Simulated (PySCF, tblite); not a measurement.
# C6H11BClN: geometry, infrared bands and NMR shifts

Aim: predict the infrared bands and NMR shifts of C6H11BClN (`C=C[C@@H]1C[C@@H]1CNBCl`).

The runs use tblite 0.8.0 and PySCF 2.14.0, with density-fitted response routines of our own; the level of theory stands in each step. All values are computed, except where a source is named. Atoms are numbered from 0 throughout.

## (1) The molecule as given

20 atoms, charge 0, multiplicity 1; geometry from: force field or distance geometry start.

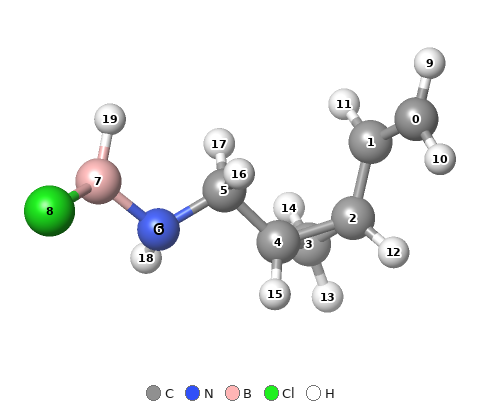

As it starts; carbon grey, nitrogen blue, boron pink, chlorine green, hydrogen white, atoms numbered; sticks join atoms by distance.

## (2) Relaxing the molecule with GFN2-xTB

Job settings and geometry (Å):

```
{"job": {"kind": "relax", "xc": "GFN2-xTB", "basis": "xTB"}, "charge": 0, "multiplicity": 1}
C     -2.471800     1.877800    -0.167400
C     -1.953600     0.694300     0.138300
C     -1.451100    -0.202800    -0.929600
C     -1.042800    -1.603500    -0.590600
C     -0.001400    -0.612000    -0.940400
C      0.938200    -0.011600     0.040100
N      2.249000    -0.595300    -0.228800
B      3.303300    -0.055200     0.732800
Cl     4.817100     0.659000    -0.077400
H     -2.847800     2.544700     0.613500
H     -2.518200     2.111900    -1.225100
H     -1.879200     0.371400     1.201800
H     -1.880100     0.003200    -1.914200
H     -1.352400    -2.355000    -1.373400
H     -1.106700    -1.976400     0.450400
H      0.409700    -0.736600    -1.964400
H      1.034600     1.081900    -0.235000
H      0.634100    -0.109800     1.090600
H      2.224300    -1.637000    -0.240800
H      2.889600     0.561600     1.674400
```

Started as:

```console
$ OMP_NUM_THREADS=1 python probes_run.py task.json out
```

This one command runs all jobs of the session in turn.

Output:

```text
step      E/eV     max force
  0    -737.92279    3.196
  1    -738.33459    1.977
  2    -738.59181    1.550
  3    -738.67392    0.700
  4    -738.72713    0.706
  5    -738.76414    0.636
  6    -738.83943    0.812
  7    -738.88634    0.909
  8    -738.95276    1.098
  9    -739.03361    1.275
 10    -739.13642    1.142
 11    -739.22591    0.821
 12    -739.26860    1.348
 13    -739.29770    0.947
 14    -739.32510    0.412
 15    -739.34887    0.401
 16    -739.37870    0.538
 17    -739.40702    0.639
 18    -739.44617    0.479
 19    -739.47737    0.506
 20    -739.49801    0.424
 21    -739.51080    0.254
 22    -739.52162    0.268
 23    -739.53192    0.307
 24    -739.54025    0.239
 25    -739.54436    0.133
 26    -739.54666    0.112
 27    -739.54855    0.088
 28    -739.54991    0.078
 29    -739.55087    0.073
 30    -739.55163    0.063
 31    -739.55237    0.069
 32    -739.55310    0.067
 33    -739.55384    0.075
 34    -739.55452    0.082
 35    -739.55513    0.072
 36    -739.55577    0.054
 37    -739.55656    0.057
 38    -739.55765    0.088
 39    -739.55911    0.099
 40    -739.56085    0.096
 41    -739.56274    0.095
 42    -739.56478    0.098
 43    -739.56693    0.104
 44    -739.56914    0.109
 45    -739.57133    0.106
 46    -739.57354    0.115
 47    -739.57569    0.127
 48    -739.57762    0.119
 49    -739.57923    0.097
 50    -739.58077    0.086
 51    -739.58255    0.094
 52    -739.58472    0.113
 53    -739.58718    0.131
 54    -739.58989    0.133
 55    -739.59186    0.189
 56    -739.59529    0.152
 57    -739.59874    0.140
 58    -739.60275    0.156
 59    -739.60546    0.137
 60    -739.60785    0.126
 61    -739.61140    0.142
 62    -739.61500    0.177
 63    -739.62111    0.203
 64    -739.62599    0.225
 65    -739.62829    0.169
 66    -739.63208    0.127
 67    -739.63474    0.192
 68    -739.63832    0.130
 69    -739.64059    0.105
 70    -739.64253    0.100
 71    -739.64472    0.130
 72    -739.64787    0.125
 73    -739.65124    0.117
 74    -739.65351    0.106
 75    -739.65348    0.246
 76    -739.65626    0.124
 77    -739.65739    0.065
 78    -739.65983    0.087
 79    -739.66082    0.096
 80    -739.66169    0.076
 81    -739.66285    0.085
 82    -739.66412    0.086
 83    -739.66529    0.081
 84    -739.66601    0.070
 85    -739.66643    0.066
 86    -739.66679    0.055
 87    -739.66721    0.064
 88    -739.66772    0.083
 89    -739.66832    0.054
 90    -739.66874    0.050
 91    -739.66922    0.064
 92    -739.66970    0.050
 93    -739.67006    0.039
 94    -739.67030    0.045
 95    -739.67052    0.049
 96    -739.67076    0.043
 97    -739.67100    0.034
 98    -739.67118    0.027
 99    -739.67129    0.023
100    -739.67138    0.027
101    -739.67147    0.022
102    -739.67157    0.023
103    -739.67169    0.023
104    -739.67182    0.022
105    -739.67193    0.018
106    -739.67201    0.017
107    -739.67206    0.016
108    -739.67212    0.016
109    -739.67217    0.014
110    -739.67221    0.013
111    -739.67226    0.015
112    -739.67230    0.016
113    -739.67236    0.016
114    -739.67241    0.016
115    -739.67247    0.018
116    -739.67257    0.024
117    -739.67271    0.025
118    -739.67288    0.030
119    -739.67301    0.033
120    -739.67311    0.028
121    -739.67318    0.025
122    -739.67325    0.018
123    -739.67331    0.018
124    -739.67336    0.018
125    -739.67339    0.015
126    -739.67344    0.015
127    -739.67348    0.015
128    -739.67352    0.016
129    -739.67356    0.016
130    -739.67359    0.016
131    -739.67364    0.015
132    -739.67368    0.015
133    -739.67373    0.015
134    -739.67378    0.019
135    -739.67384    0.016
136    -739.67389    0.013
137    -739.67393    0.015
138    -739.67396    0.015
139    -739.67399    0.019
140    -739.67403    0.013
141    -739.67406    0.012
142    -739.67408    0.012
143    -739.67411    0.011
144    -739.67413    0.010
```

The steps of the relaxation: (not every step is listed)

| step | energy from step 0 (eV) | largest force (eV/Å) |
| --- | --- | --- |
| 0 | 0.0000 | 3.1956 |
| 1 | -0.4118 | 1.9765 |
| 2 | -0.6690 | 1.5498 |
| 3 | -0.7511 | 0.6995 |
| 4 | -0.8043 | 0.7057 |
| 5 | -0.8414 | 0.6358 |
| 6 | -0.9166 | 0.8117 |
| 7 | -0.9636 | 0.9089 |
| 8 | -1.0300 | 1.0985 |
| 21 | -1.5880 | 0.2545 |
| 34 | -1.6317 | 0.0824 |
| 47 | -1.6529 | 0.1270 |
| 60 | -1.6851 | 0.1258 |
| 73 | -1.7285 | 0.1169 |
| 86 | -1.7440 | 0.0547 |
| 99 | -1.7485 | 0.0230 |
| 112 | -1.7495 | 0.0162 |
| 125 | -1.7506 | 0.0151 |
| 138 | -1.7512 | 0.0153 |
| 139 | -1.7512 | 0.0185 |
| 140 | -1.7512 | 0.0135 |
| 141 | -1.7513 | 0.0119 |
| 142 | -1.7513 | 0.0116 |
| 143 | -1.7513 | 0.0109 |
| 144 | -1.7513 | 0.0104 |

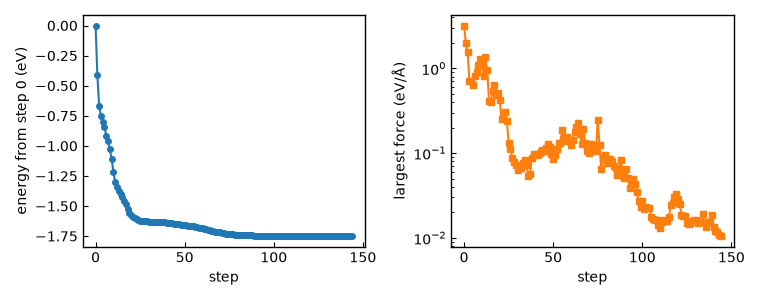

Energy and largest force along the relaxation.

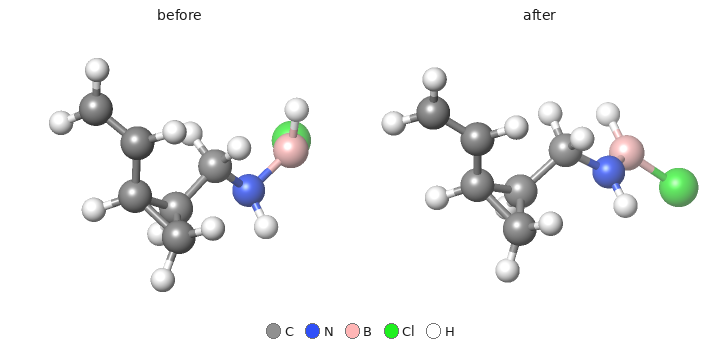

The geometry before (left) and after (right).

Distances of close pairs at the start and the end, largest changes first:

| bond | before (Å) | after (Å) | change (Å) |
| --- | --- | --- | --- |
| N6–B7 | 1.526 | 1.379 | -0.147 |
| B7–Cl8 | 1.860 | 1.728 | -0.131 |
| C3–H13 | 1.128 | 1.079 | -0.049 |
| C5–H16 | 1.132 | 1.093 | -0.039 |
| C1–H11 | 1.114 | 1.081 | -0.033 |
| N6–H18 | 1.042 | 1.012 | -0.030 |
| B7–H19 | 1.199 | 1.170 | -0.029 |
| C4–C5 | 1.485 | 1.514 | +0.029 |

The next job starts from the end point, and lists it.

## (3) Vibrational analysis with GFN2-xTB

Job settings and geometry (Å):

```
{"job": {"kind": "ir", "xc": "GFN2-xTB", "basis": "xTB"}, "charge": 0, "multiplicity": 1}
C     -2.989833     1.620054    -0.162608
C     -2.076847     0.691050     0.067854
C     -1.350955    -0.021060    -0.993409
C     -0.864278    -1.430611    -0.770413
C      0.129322    -0.318769    -0.882397
C      0.941694     0.116047     0.319113
N      2.214340    -0.577905     0.355697
B      3.476597    -0.028293     0.279467
Cl     4.835776    -1.094663     0.324836
H     -3.511274     2.116724     0.636877
H     -3.251571     1.921219    -1.163469
H     -1.841103     0.408272     1.084454
H     -1.703556     0.219441    -1.989730
H     -0.955408    -2.140106    -1.578235
H     -1.029416    -1.860170     0.206701
H      0.694206    -0.253241    -1.805485
H      1.141838     1.189132     0.270425
H      0.392022    -0.091655     1.243156
H      2.100531    -1.581179     0.418935
H      3.642769     1.126391     0.193182
```

Output:

```text
mode    cm-1     km/mol
  1      28.8      1.23
  2      51.6      1.90
  3      70.5      0.56
  4     102.2      0.37
  5     169.5      0.15
  6     217.1      2.25
  7     239.9      0.43
  8     308.1      1.33
  9     333.7      0.74
 10     396.1      0.79
 11     432.9      6.26
 12     518.9      3.84
 13     656.5    114.71
 14     687.7      3.20
 15     732.3     13.06
 16     791.7      0.58
 17     834.0      0.51
 18     867.2      7.27
 19     881.8      4.39
 20     887.6      6.03
 21     919.3     10.51
 22     975.2      2.73
 23    1003.4     61.53
 24    1012.1     18.25
 25    1027.1     25.19
 26    1059.8      8.95
 27    1069.7      7.03
 28    1077.1      1.53
 29    1101.9      3.98
 30    1139.5     32.67
 31    1185.6     13.61
 32    1202.8     25.53
 33    1242.0      4.45
 34    1261.5     21.34
 35    1277.2     10.02
 36    1315.0      2.82
 37    1334.4      1.31
 38    1397.5      5.43
 39    1426.2      1.35
 40    1459.6    360.31
 41    1464.6     26.16
 42    1477.0     28.69
 43    1703.1     22.65
 44    2637.1     89.84
 45    2929.5     36.01
 46    2974.7     25.26
 47    3036.7     15.34
 48    3044.5     25.65
 49    3067.1     37.93
 50    3087.1     27.23
 51    3102.1     30.75
 52    3104.3     29.26
 53    3133.4     50.58
 54    3420.7     12.65
```

Which atoms move in the most intense modes:

| cm⁻¹ | km/mol | atoms |
| --- | --- | --- |
| 656 | 114.7 | H18 38 %, B7 21 %, N6 19 %, H19 17 % |
| 1003 | 61.5 | H19 34 %, C4 11 % |
| 1140 | 32.7 | H15 19 %, C4 16 %, C5 16 % |
| 1460 | 360.3 | N6 42 %, B7 21 %, H18 13 %, H16 11 % |
| 2637 | 89.8 | H19 92 % |
| 2930 | 36.0 | H17 92 % |
| 3067 | 37.9 | H11 86 % |
| 3133 | 50.6 | H9 68 %, H10 21 % |

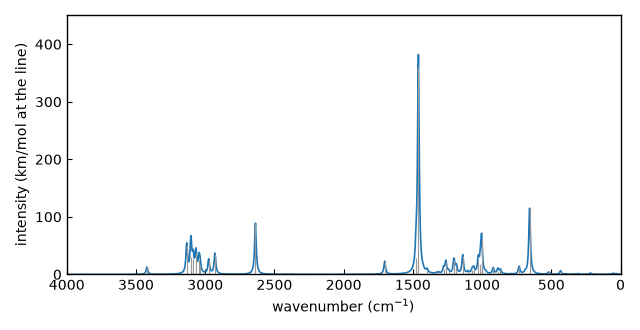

The infrared spectrum from these modes, unscaled. Lines are broadened to a width of 14 cm⁻¹ (Lorentzian).

## (4) NMR shieldings: PBE0/pcSseg-1

The job, as its differences from that of step 3:

```diff
@@ -1,2 +1,2 @@
-{"job": {"kind": "ir", "xc": "GFN2-xTB", "basis": "xTB"}, "charge": 0, "multiplicity": 1}
+{"job": {"kind": "nmr", "xc": "PBE0", "basis": "pcSseg-1"}, "charge": 0, "multiplicity": 1}
 C     -2.989833     1.620054    -0.162608
```

Level: GIAO PBE0/pcSseg-1 NMR shielding, non-relativistic, gas phase.

Output:

```text
coarse grid: 17112 points
cycle   1  E = -774.3993970509  dE =  1.249e+00  |g| = 4.178e-01  |ddm| = 3.961e+00
cycle   2  E = -774.4069323954  dE = -7.535e-03  |g| = 4.099e-01  |ddm| = 7.690e-01
cycle   3  E = -774.4469625804  dE = -4.003e-02  |g| = 6.312e-02  |ddm| = 3.635e-01
cycle   4  E = -774.4476299062  dE = -6.673e-04  |g| = 3.357e-02  |ddm| = 6.903e-02
cycle   5  E = -774.4478631022  dE = -2.332e-04  |g| = 6.527e-03  |ddm| = 2.670e-02
cycle   6  E = -774.4478725146  dE = -9.412e-06  |g| = 1.869e-03  |ddm| = 8.133e-03
final grid: 160288 points
cycle   7  E = -774.4989265196  dE = -6.891e-05  |g| = 9.119e-03  |ddm| = 4.626e-02
cycle   8  E = -774.4989211921  dE =  5.328e-06  |g| = 1.021e-02  |ddm| = 1.816e-02
cycle   9  E = -774.4989474158  dE = -2.622e-05  |g| = 1.624e-03  |ddm| = 1.014e-02
cycle  10  E = -774.4989480250  dE = -6.092e-07  |g| = 4.105e-04  |ddm| = 1.703e-03
cycle  11  E = -774.4989480644  dE = -3.939e-08  |g| = 1.093e-04  |ddm| = 3.556e-04
cycle  12  E = -774.4989480669  dE = -2.467e-09  |g| = 3.737e-05  |ddm| = 1.052e-04
cycle  13  E = -774.4989480672  dE = -2.985e-10  |g| = 1.145e-05  |ddm| = 3.759e-05
converged SCF energy = -774.4989480672

GIAO shielding tensors (ppm)
atom      isotropic    diamagn.    paramagn.     s11        s22        s33       span
  0 C       65.132     252.044    -186.912    -51.425     86.395    160.427    211.852
  1 C       40.610     254.387    -213.777    -82.070     53.310    150.590    232.660
  2 C      162.172     253.738     -91.566    127.661    149.178    209.677     82.016
  3 C      170.484     254.172     -83.688    143.223    166.403    201.826     58.603
  4 C      160.838     250.204     -89.367    126.439    156.860    199.214     72.775
  5 C      134.614     244.732    -110.118    114.357    133.974    155.511     41.154
  6 N      123.844     320.179    -196.334     18.572    168.206    184.755    166.184
  7 B       67.910     193.312    -125.402     37.411     64.679    101.640     64.229
  8 Cl     848.244    1146.367    -298.122    633.544    933.847    977.342    343.798
  9 H       26.348      28.783      -2.435     22.690     25.362     30.991      8.301
 10 H       26.119      30.463      -4.344     22.087     25.511     30.760      8.673
 11 H       26.192      32.437      -6.245     23.100     24.017     31.460      8.361
 12 H       30.125      33.825      -3.700     23.792     28.299     38.284     14.492
 13 H       30.610      31.815      -1.204     25.476     26.293     40.063     14.588
 14 H       31.503      32.539      -1.036     27.095     28.762     38.652     11.557
 15 H       30.686      33.291      -2.605     24.376     29.379     38.304     13.928
 16 H       27.876      32.230      -4.354     22.390     29.394     31.844      9.454
 17 H       29.059      31.938      -2.879     22.516     31.204     33.456     10.940
 18 H       27.268      31.857      -4.589     20.781     29.322     31.700     10.919
 19 H       26.736      29.209      -2.472     23.824     27.337     29.048      5.225
```

Wall time 96 s (1 thread of Arm Neoverse N1, shared host); peak memory 1 GiB.

The references, computed at this level on geometries of the same kind, shield at (ppm): 1H TMS 31.72, 13C TMS 186.9, 15N NH3 267.7, 11B BF3·OEt2 100.1, 35Cl HCl 950. Their shielding less the atom's gives the shift. The references are single molecules in the gas phase, so shifts against H2O, NH3, PH3, H3PO4 or CFCl3 are not on the usual liquid scales and can be off by tens of ppm.

| atoms | environment | σ (ppm) | δ (ppm) | δ scaled to CDCl3 |
| --- | --- | --- | --- | --- |
| C1 | alkene CH | 40.6 | 146.3 | 140.9 |
| C0 | terminal =CH2 carbon | 65.1 | 121.8 | 117.0 |
| C5 | sp3 CH2 bonded to N | 134.6 | 52.3 | 49.1 |
| C4 | three-membered-ring carbon | 160.8 | 26.1 | 23.5 |
| C2 | three-membered-ring carbon | 162.2 | 24.8 | 22.2 |
| C3 | three-membered-ring carbon | 170.5 | 16.4 | 14.1 |
| H10 | hydrogen on a terminal =CH2 carbon | 26.12 | 5.60 | 5.38 |
| H11 | hydrogen on an alkene CH | 26.19 | 5.52 | 5.31 |
| H9 | hydrogen on a terminal =CH2 carbon | 26.35 | 5.37 | 5.17 |
| H19 | hydrogen on a boron bonded to Cl, N | 26.74 | 4.98 | – |
| H18 | hydrogen on a nitrogen bonded to C, B | 27.27 | 4.45 | – |
| H16 | hydrogen on an sp3 CH2 bonded to N | 27.88 | 3.84 | 3.73 |
| H17 | hydrogen on an sp3 CH2 bonded to N | 29.06 | 2.66 | 2.61 |
| H12 | hydrogen on a three-membered-ring carbon | 30.12 | 1.59 | 1.61 |
| H13 | hydrogen on a three-membered-ring carbon | 30.61 | 1.11 | 1.15 |
| H15 | hydrogen on a three-membered-ring carbon | 30.69 | 1.03 | 1.08 |
| H14 | hydrogen on a three-membered-ring carbon | 31.50 | 0.21 | 0.31 |
| N6 | nitrogen bonded to C, B, H | 123.8 | 143.9 | – |
| B7 | boron bonded to Cl, N, H | 67.9 | 32.2 | – |
| Cl8 | chlorine bonded to B | 848 | 102 | – |

The scaled column applies a straight-line fit of computed shieldings to shifts measured in CDCl3, with any fitted terms for Cl, Br or S neighbours (root-mean-square error 0.16 ppm for H, 1.9 ppm for C).

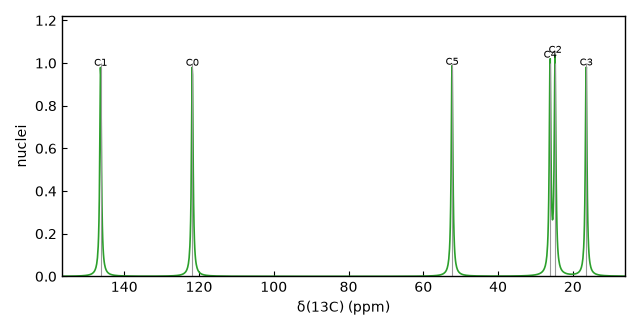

13C lines at the computed shifts, without couplings. Lines are broadened to a width of 0.52 ppm (Lorentzian).

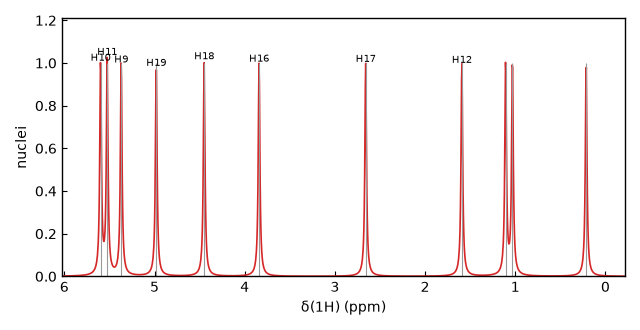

1H lines at the computed shifts, without couplings. Lines are broadened to a width of 0.02 ppm (Lorentzian).

Charges from the same density, by scheme (e):

| atoms | Mulliken | IAO | Hirshfeld | ESP fit |
| --- | --- | --- | --- | --- |
| C0 | -0.14 | -0.33 | -0.11 | -0.45 |
| C1 | -0.15 | -0.13 | -0.04 | -0.16 |
| C2 | -0.22 | -0.13 | -0.04 | -0.03 |
| C3 | -0.13 | -0.30 | -0.09 | -0.35 |
| C4 | -0.27 | -0.14 | -0.04 | -0.15 |
| C5 | 0.10 | -0.14 | -0.01 | 0.05 |
| N6 | -0.49 | -0.37 | -0.17 | -0.35 |
| B7 | 0.30 | 0.06 | 0.12 | 0.12 |
| Cl8 | -0.26 | -0.11 | -0.11 | -0.18 |

IAO charges:

C0 -0.33; C1 -0.13; C2 -0.13; C3 -0.30; C4 -0.14; C5 -0.14; N6 -0.37; B7 0.06; Cl8 -0.11; H9 0.15; H10 0.14; H11 0.14; H12 0.15; H13 0.16; H14 0.14; H15 0.15; H16 0.15; H17 0.13; H18 0.27; H19 0.01

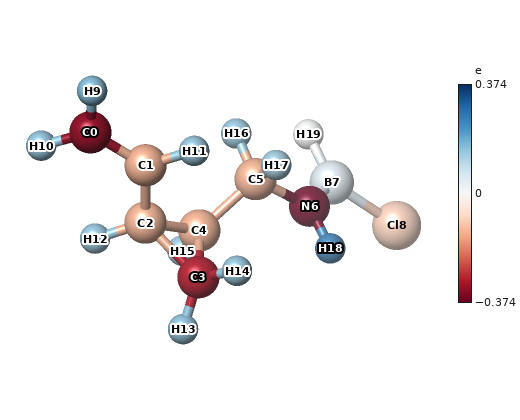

IAO charges, as colours on the atoms.

Mayer bond orders: C0–C1 1.97, C1–C2 1.03, C2–C3 0.93, C3–C4 0.94, C4–C5 1.01, C5–N6 0.94, N6–B7 1.36, B7–Cl8 1.06, C4–C2 0.90.

Ring of atoms C2, C3, C4: NICS(0) -41.9, NICS(1) -8.0, NICS(1)zz -21.3 ppm (means of both faces).

In rings of three or four atoms NICS is ruled by the nearby σ bonds, so it says little on aromaticity.

Orbitals, density, ELF and potential are computed afterwards from the orbital file.

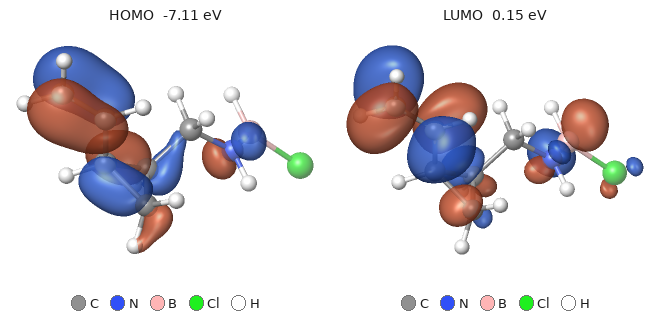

PBE0/pcSseg-1 orbitals near the gap, drawn at the value that encloses 70 % of each; the two colours are the two signs.

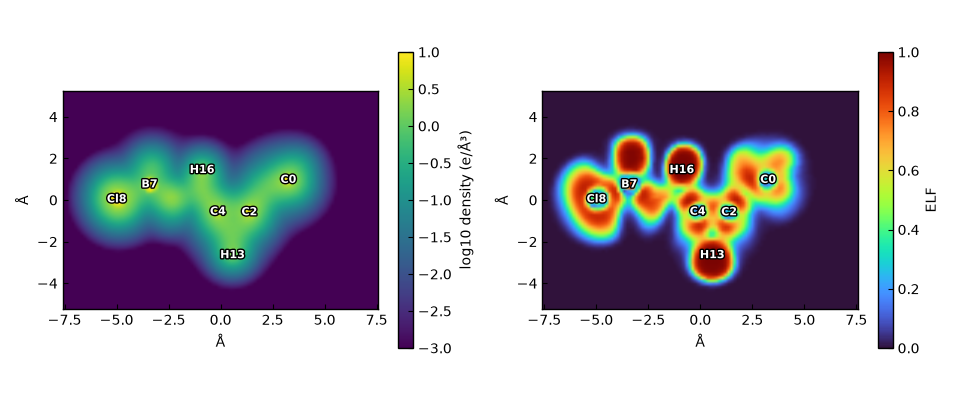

Density (left) and ELF (right) in a plane through or near 7 of the atoms.

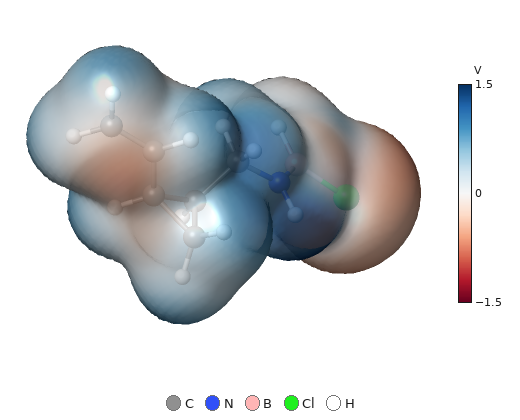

Electrostatic potential on the surface of density 0.002 e/bohr³; red is low, blue high. It runs from -0.81 V near Cl8 to 1.50 V near H18.

## (5) Summary of results

| quantity | value |
| --- | --- |
| strongest single infrared mode (GFN2-xTB) | 1460 cm⁻¹, 360 km/mol |
| zero-point energy (GFN2-xTB) | 101.3 kcal/mol |
| 13C shifts against TMS (PBE0/pcSseg-1) | 146.3, 121.8, 52.3, 26.1, 24.8, 16.4 ppm |
| 1H shifts against TMS (PBE0/pcSseg-1) | 5.60, 5.52, 5.37, 4.98, 4.45, 3.84, 2.66, 1.59, 1.11, 1.03, 0.21 ppm |
| 15N shifts against NH3 (PBE0/pcSseg-1) | 143.9 ppm |
| 11B shifts against BF3·OEt2 (PBE0/pcSseg-1) | 32.2 ppm |
| 35Cl shifts against HCl (PBE0/pcSseg-1) | 102 ppm |
| surface potential, least and greatest | -0.81 V and 1.50 V |

In words: Relaxing lowered the energy by 1.751 eV in 144 steps; the close pair that moved most is N6–B7, from 1.526 to 1.379 Å. No mode is imaginary among the 54: a minimum at this level. The strongest single mode, at 1460 cm⁻¹, is carried by N6, B7, H18, H16. Unscaled tight-binding wavenumbers are off by several per cent, some by more. Its intensities can rank the bands wrongly. The most deshielded carbon is C1 (alkene CH), at 146.3 ppm: an sp2 carbon of a C=C bond. At PBE0/pcSseg-1: The largest span, 344 ppm, is at Cl8, where the paramagnetic term is -298 ppm.
